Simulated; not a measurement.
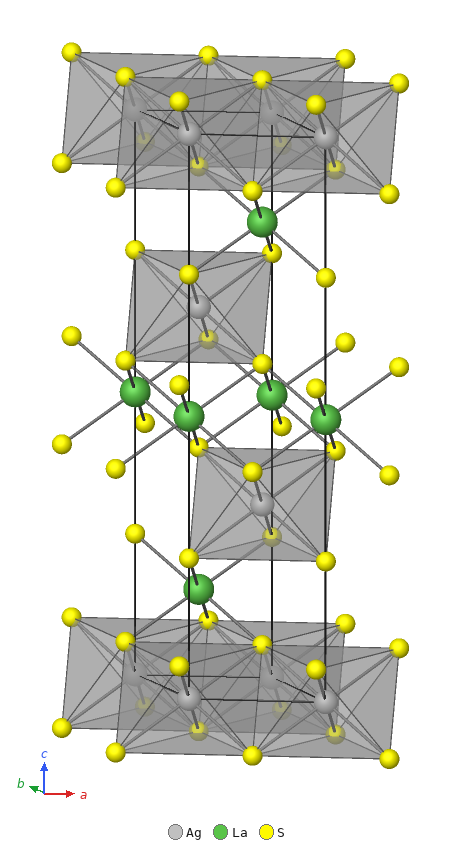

Shown here is a polyhedral view of the crystal, taken slightly off an axis. One conventional unit cell is framed, with atoms on its boundary repeated. Some neighbours outside the box are added.

LaAgS$_{2}$, α-NaFeO₂ type, space group R-3m (No. 166), a = 4.388 Å, b = 4.388 Å, c = 18.321 Å, α = 90.00°, β = 90.00°, γ = 120.00°. The initial geometry was a structure type filled with these elements by a generator (whether the compound takes this form wasn't checked). The cell was then strained or its atoms displaced on purpose. An electronic-structure calculation with the program was run on it.

This one geometry was computed with an electronic-structure code (DFT, plane waves, PAW) at three levels of theory: PBE, HSE06 and r2SCAN. It was relaxed with r2SCAN and then strained.

Question: How does the band gap change with the level of theory?

Answer: PBE: a gap of 2.02 eV, indirect; r2SCAN: a gap of 2.59 eV, indirect; HSE06: a gap of 3.07 eV, indirect.

Question: Collect the results in a table.

Answer:
| level | cutoff (eV) | k-mesh of the run's cell | gap (eV) | pressure (GPa) |
| --- | --- | --- | --- | --- |
| PBE | 420 | 8×8×8 | 2.02 | -4.2 |
| HSE06 | 420 | 6×6×6 | 3.07 | -4.6 |
| r2SCAN | 500 | 8×8×8 | 2.59 | -4.7 |

Gaps are taken on the k-mesh, the band path or extra points of each run.

Wall time of the runs with 4 atoms in the input: PBE single point, 5.2 s; r2SCAN single point, 11 s; HSE06 single point, 7.5 min. They ran on 4 threads of AMD EPYC (Zen 3). Launch command: `dft run input.yaml --threads 4 --pin off --max-ram 4608MiB --backend cpu --events-out ev --progress --plain --runs-dir out`. This isn't a like-for-like benchmark. The hosts were shared, so the times are rough. The program was a development build.
